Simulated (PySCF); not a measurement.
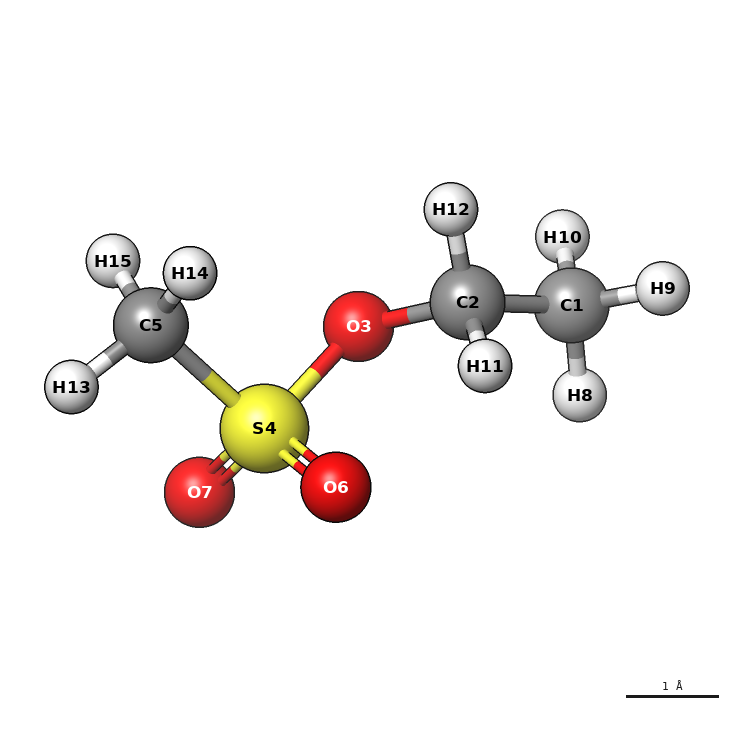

Numbered structure. Geometry: a distorted geometry made from a computed GFN2-xTB structure, not a minimum.

Which atoms are bonded, and how long are the bonds?

| bond | length (Å) | order |
| --- | --- | --- |
| C1–C2 | 1.500 | single |
| C1–H8 | 1.115 | single |
| C1–H9 | 1.123 | single |
| C1–H10 | 1.100 | single |
| C2–O3 | 1.452 | single |
| C2–H11 | 1.129 | single |
| C2–H12 | 1.104 | single |
| O3–S4 | 1.684 | single |
| S4–C5 | 1.818 | single |
| S4–O6 | 1.453 | double |
| S4–O7 | 1.435 | double |
| C5–H13 | 1.136 | single |
| C5–H14 | 1.083 | single |
| C5–H15 | 1.103 | single |

Timing: the PBE0/pcSseg-1 NMR shielding run behind this (15 atoms in its input) took 22 s (wall time) on one thread of Arm Neoverse V2, with a peak memory of 0.74 GiB. The host was shared, so the time is rough.
